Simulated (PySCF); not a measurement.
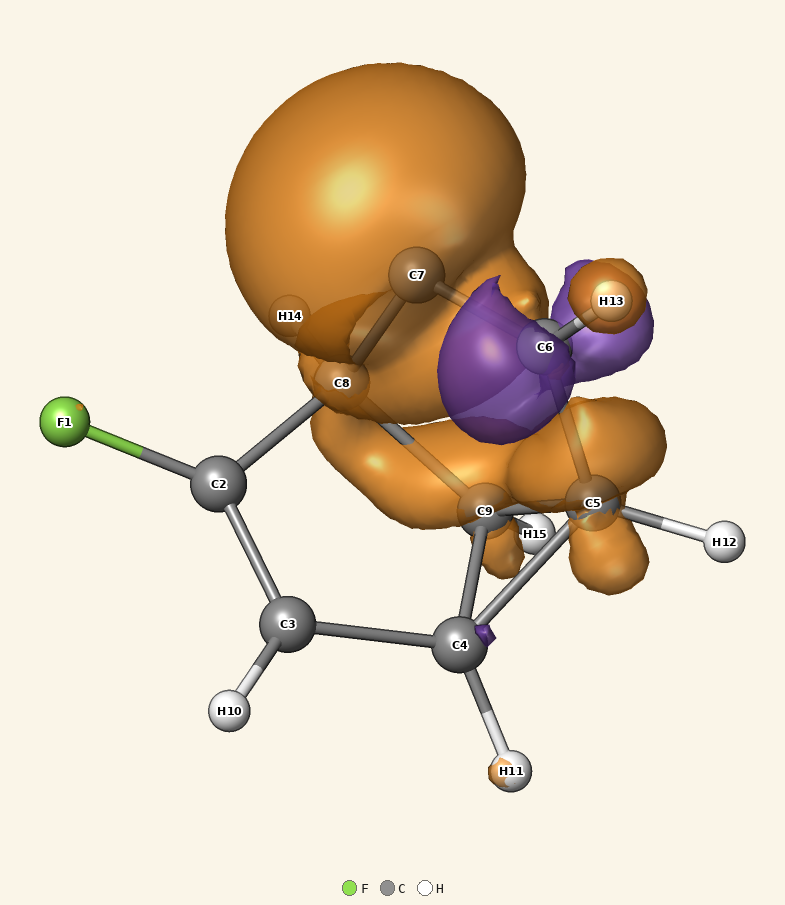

C8H6F (doublet). Isosurfaces of the spin density (α minus β) at +0.015 (orange) and −0.015 e/Å³ (purple), seen across its widest extent.

Geometry: GFN2-xTB.

Theory: UKS B3LYP, pcH-1 on C F H, non-relativistic, mean-field spin-orbit, GIAO (PySCF 2.14.0, density-fitted response routines).

```xyz
15

F    -2.1296    1.9304    0.0882
C    -1.3401    0.8617   -0.0659
C    -1.4340   -0.2910    0.5985
C    -0.3561   -1.1838    0.1632
C     1.1191   -0.7396    0.2967
C     1.4250    0.5960    0.8582
C     0.8436    1.5051    0.0988
C    -0.1039    0.9440   -0.9225
C     0.3493   -0.5244   -0.9852
H    -2.1731   -0.5501    1.3328
H    -0.5174   -2.2515    0.1968
H     1.8531   -1.5260    0.3943
H     2.0682    0.7468    1.7028
H    -0.1945    1.4895   -1.8563
H     0.5861   -0.9992   -1.9224
```

Describe the spin distribution.

Answer. The unpaired spin (1 electron) lies mostly on C7 (about 0.8) and C8 (about 0.1), in electrons by Hirshfeld's partition.

Time and hardware: the PySCF run behind this (15 atoms in its input) took 72 s of wall time on one thread of Arm Neoverse V2, with a peak memory of 1 GiB. The host was shared with other jobs.
